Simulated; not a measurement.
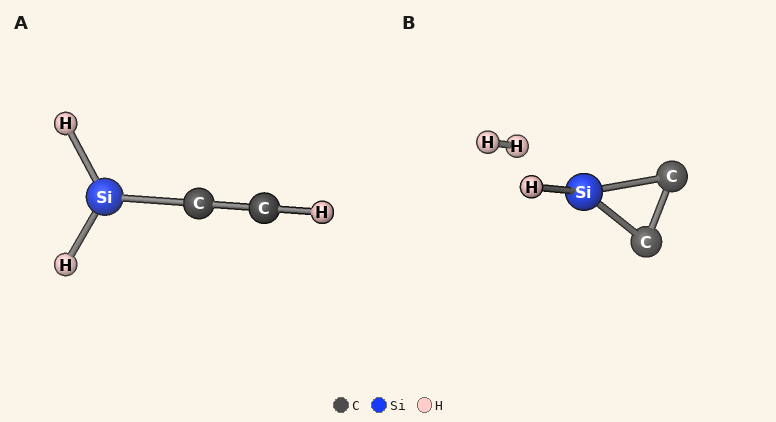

2 stationary structures of one formula. Charge +1, singlet. Geometries: PBE0-D4/def2-TZVP. Electronic energies: r2SCAN-D4/def2-TZVPP, without zero-point energy. No frequency run is at hand to confirm each as a minimum.

Question: Which structure is the most stable?

Answer: A is lowest (C2v); B lies 4.104 eV above it (Cs).

Cost: of two timed runs behind this (r2SCAN-D4/def2-TZVPP; inputs of 6 atoms), the shorter took 2.7 s of wall time and the longer 2.8 s, on 2 threads of Arm Neoverse V1. The hosts were shared, and the program was a development build.
